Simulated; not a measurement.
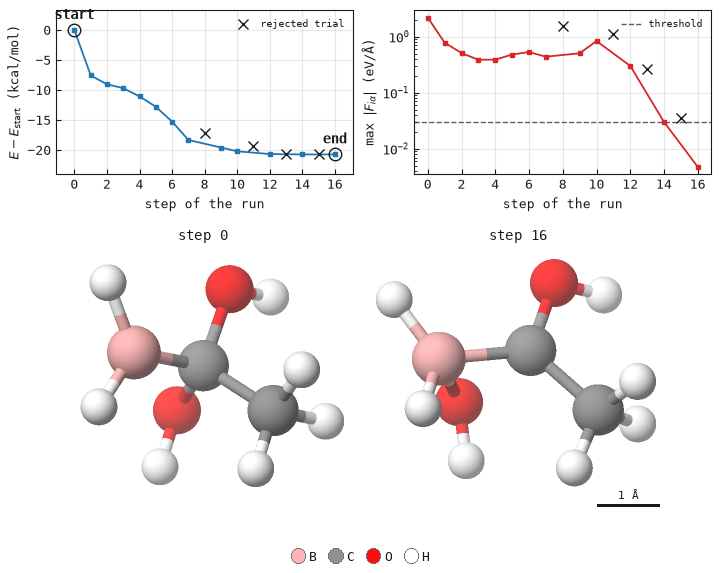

First and last geometry of a relaxation of C2H7BO2 (coarse preliminary run), with the history of the run. The picture is a ball-and-stick view, seen at a tilt.

The start comes from a force field.

Level of theory: RKS PBE-D4/def2-SVP.

Input file:
```yaml
crystal:
  periodic: [false, false, false]
  atoms:
    - {symbol: B, position_ang: [-1.310100, 0.747700, -0.073400]}
    - {symbol: C, position_ang: [0.157700, 0.294000, -0.191600]}
    - {symbol: C, position_ang: [0.331100, -0.962600, 0.653200]}
    - {symbol: O, position_ang: [0.555700, 0.049800, -1.542000]}
    - {symbol: O, position_ang: [0.986100, 1.320300, 0.273400]}
    - {symbol: H, position_ang: [-1.613600, 1.878000, 0.347200]}
    - {symbol: H, position_ang: [-2.210600, 0.090300, -0.438600]}
    - {symbol: H, position_ang: [-0.279400, -1.762900, 0.335300]}
    - {symbol: H, position_ang: [0.174500, -0.724400, 1.781100]}
    - {symbol: H, position_ang: [1.411900, -1.324300, 0.591600]}
    - {symbol: H, position_ang: [-0.069800, -0.736600, -1.822200]}
    - {symbol: H, position_ang: [1.943500, 1.075600, 0.119800]}
basis:
  gaussian: {orbitals: def2-SVP}
hamiltonian: {xc: pbe, dispersion: d4}
relax: {f_tol: 0.03, max_steps: 200}
```

Run as
```bash
dft run in.yaml --threads 4 --pin off --events-out ev --progress --plain --max-ram 10444MiB
```

**What do the curves and the structures tell?**

It converged. The largest move after the best rigid fit is that of H6, 0.89 Å. Largest moves by element: H 0.89 Å, O 0.73 Å, C 0.43 Å, B 0.34 Å. Near-neighbour distances that change, for instance: B1–O4 2.475 → 1.618 Å, C2–O4 1.429 → 1.728 Å, O4–H11 1.043 → 0.978 Å, C2–O5 1.398 → 1.342 Å. New bonds form: B1–O4 (2.47 → 1.62 Å). Among the angles between lasting bonds that change: B1–C2–C3 108.0° → 125.1°, B1–C2–O5 108.8° → 119.2°, C2–B1–H7 122.8° → 117.8°. After 12 accepted moves (16 points after the start) the energy has fallen by 20.7 kcal/mol. Largest force component: 2.2 eV/Å at the start, 0.0048 eV/Å at the end. The line search rejected the trial steps at points 8, 11, 13, 15 of the run, counted from 0. The run took 22 s on 4 threads of Arm Neoverse V1, with other jobs on the host.
